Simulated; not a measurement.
# A two-dimensional sheet of Mo₂N of the M2X type: a line through a two-coordinate scan, part 2 of 2

Aim: follow the energy of a two-dimensional sheet of Mo₂N of the M2X type (3 atoms in the cell) along one coordinate, thickness: height of Mo1 above Mo2, all heights scaled alike, with the other held at lattice constant a of the sheet (both vectors scaled alike) = 2.550 Å.

DFT PBE+D3(BJ), scalar-relativistic, plane waves, PAW. The steps go on from the part before.

## 10. The run at (2.550 Å, 3.016 Å)

input.yaml

```yaml
crystal:
  lattice:
    - [2.55, 0.0, 0.0]
    - [-1.275, 2.2083647797, 0.0]
    - [0.0, 0.0, 30.0]
  atoms:
    - { symbol: Mo, position: [0.3333333333, 0.6666666667, 0.5502666667] }
    - { symbol: Mo, position: [0.6666666667, 0.3333333333, 0.4497333333] }
    - { symbol: "N", position: [0.0, 0.0, 0.5] }
  periodic: [true, true, false]
basis:
  ecutwfc: 420
kpoints:
  mp_grid: { grid: [18, 18, 1] }
hamiltonian:
  xc: pbe
  pseudopotentials: { kind: paw, paw: { folder: soft_1 } }
  dispersion: d3bj
scf:
  occupations: { method: gaussian, width: 0.1 }
output:
  forces: true
  stress: true
  eigenvalues: true
```

On the command line:

```console
$ dft run input.yaml --threads 2 --pin off --max-ram 6144MiB --backend cpu --events-out ev --progress --plain --runs-dir out
```

The program printed (excerpt; [...] marks lines left out):

```text
Warning: RAYON_NUM_THREADS=2 ignored (pool sized by the plan → 2); use --threads N
[...]
Pseudopotentials: kind: paw
Pseudopotential: Mo, paw, valence charge 14, recommended cutoff 420 eV (normal), <dir>
Pseudopotential: N, paw, valence charge 5, recommended cutoff 420 eV (normal), <dir>
Functional definition: PBE
[...]
Crystal: 3 atoms, lattice volume = 168.940 Å³
Basis set: ecut = 420 eV, 3371 PW (Γ), exchange–correlation on 36×36×432 points (8 copies of the dense FFT grid, shifted against one another)
Bands: 21, of which v1, the nominal top of the filled ones, is band 17 counted from 1 (16 counted from 0)
Symmetry: 12 space group operations
Space group: P-3m1 (ITA 164), of the structure as read, at distance tolerance 5.5e-5 Å
k-points: 37 of 324
[...]
SCF iter   1: F=—  HF=-10297.113909 eV  |F-HF|=—  |Δ(HF+E_count)|=         —  Δρ=7.87e-2  dr2=1.50e1  ethr=3.10e-3  ⟨swp⟩=13.5  Hψ=7093  notcnv=0
[...]
SCF iter   9: F=-10293.923354 eV  HF=-10293.923353 eV  |F-HF|=9.71e-8  |Δ(HF+E_count)|=   3.16e-7  Δρ=2.82e-6  dr2=1.58e-8  ethr=3.03e-10  ⟨swp⟩=18.2  Hψ=6906  notcnv=0
[...]
SCF converged after 9 iterations
Free energy (F): -10293.923354 eV
[...]
E sigma→0 (E₀):  -10293.918433 eV
Entropy (-TS):   -0.009840 eV (-3.280 meV/atom)
Fermi energy:    -5.201737 eV
[...]
--- Forces (eV/Å), atoms counted from 1 ---
  atom   1  Mo     0.00000000     0.00000000     0.64831143
  atom   2  Mo     0.00000000    -0.00000000    -0.64831143
  atom   3  N      0.00000000    -0.00000000     0.00000000
[...]
--- 2D stress c σ (N/m, compression-positive) ---
       39.823766       0.000000       0.000000
        0.000000      39.823766       0.000000
        0.000000       0.000000       0.000000
  P = ½ c Tr σ = 39.8238 N/m
--- Band table (eV; the first three rows and the last of 37) ---
  k-point 0: bands = ["-66.6970", "-66.6778", "-41.1008", "-40.7923", "-39.3920", "-39.3920", "-39.3888", "-39.3888", "-22.5860", "-13.0999", "-10.3409", "-8.5941", "-8.5941", "-7.5209", "-6.4733", "-6.4733", "-6.3270", "-6.0344", "-4.5944", "-4.5944", "-2.7873"]
[...]
```

Run time: 4.5 s. Hardware: 2 threads of Arm Neoverse V2, shared host; peak memory 0.43 GiB.

This gives work function 5.20 eV.

## 11. Grid point (2.550 Å, 3.114 Å)

Changes to input.yaml since step 10:

```diff
@@ -6,4 +6,4 @@
   atoms:
-    - { symbol: Mo, position: [0.3333333333, 0.6666666667, 0.5502666667] }
-    - { symbol: Mo, position: [0.6666666667, 0.3333333333, 0.4497333333] }
+    - { symbol: Mo, position: [0.3333333333, 0.6666666667, 0.5519] }
+    - { symbol: Mo, position: [0.6666666667, 0.3333333333, 0.4481] }
     - { symbol: "N", position: [0.0, 0.0, 0.5] }
@@ -24 +24,5 @@
   eigenvalues: true
+  write_density: true
+  write_potential: true
+  elf: true
+  volumetric_format: npy
```

On the command line:

```console
$ dft run input.yaml --threads 2 --pin off --max-ram 6144MiB --backend cpu --events-out ev --progress --plain --runs-dir out
```

The program printed (excerpt; [...] marks lines left out):

```text
[...]
WARN: The output density's exchange-correlation potential varies sharply where the density is thin. Do not read a vacuum level from v_tot or v_xc, or from such a field of the output density. On a cell that repeats whose density bears no net charge and no dipole along the vacuum's axis use [...]
SCF converged after 9 iterations
Free energy (F): -10293.935925 eV
[...]
E sigma→0 (E₀):  -10293.930886 eV
Entropy (-TS):   -0.010079 eV (-3.360 meV/atom)
Fermi energy:    -5.222239 eV
[...]
--- Forces (eV/Å), atoms counted from 1 ---
  atom   1  Mo    -0.00000000     0.00000000    -0.36689363
  atom   2  Mo     0.00000000    -0.00000000     0.36689363
  atom   3  N      0.00000000     0.00000000     0.00000000
[...]
--- 2D stress c σ (N/m, compression-positive) ---
       36.288615      -0.000000       0.000000
        0.000000      36.288615       0.000000
        0.000000       0.000000       0.000000
  P = ½ c Tr σ = 36.2886 N/m
--- Band table (eV; the first three rows and the last of 37) ---
  k-point 0: bands = ["-66.6725", "-66.6592", "-41.0061", "-40.7687", "-39.3662", "-39.3662", "-39.3642", "-39.3642", "-22.3533", "-12.8696", "-10.3402", "-8.1157", "-8.1157", "-7.7507", "-6.4049", "-6.4049", "-6.3172", "-6.0320", "-4.5531", "-4.5531", "-2.6482"]
[...]
```

It took 6 s on 2 threads of Arm Neoverse V2, shared host; peak memory 0.45 GiB.

From the log: work function 5.22 eV.

## 12. What came out

What follows sums up all 2 parts.

| thickness: height of Mo1 above Mo2, all heights scaled alike (Å) | step | energy (meV/atom) | slope (meV/atom per Å) | work function of the top face (eV) |
| --- | --- | --- | --- | --- |
| 2.528 | 3 | 632 | −2443 | 5.116 |
| 2.625 | 4 | 417 | −1979 | 5.203 |
| 2.723 | 5 | 246 | −1503 | 5.223 |
| 2.821 | 6 | 123 | −1028 | 5.187 |
| 2.919 | 8 | 43 | −599 | 5.185 |
| 3.016 | 10 | 4.2 | −216 | 5.202 |
| 3.114 | 11 | 0 | 122 | 5.222 |

Energies count from the lowest point of the line. Slopes come from the forces (and the stress, where the cell changes), not from differences of energies.

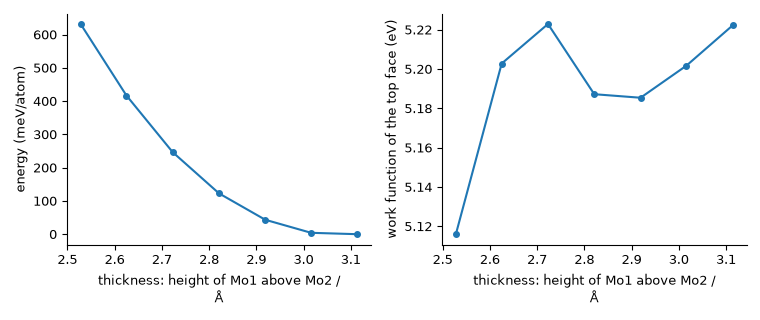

Energy and work function of the top face along the line.

```
                                                                                                                      run                                                   outcome
step 7, run with xc revpbe, occupations.method tetrahedron_uncorrected, ecutwfc left out, width left out (against step 6)  converged; the largest force goes from 3.08 to 3.12 eV/Å
                                                                          step 9, run with chi_scale 0.0 (against step 8)                                              0.0 meV/atom
```

The lowest point computed is at the end of the line, 3.114 Å, but the slope there points inward, so the minimum lies between it and the next point. The highest point computed, at 2.528 Å, lies 632 meV/atom above the lowest. This is one cut through a surface in two coordinates; the map's lowest point lies off it. The final runs have no spin polarisation, so a magnetic state may lie lower.
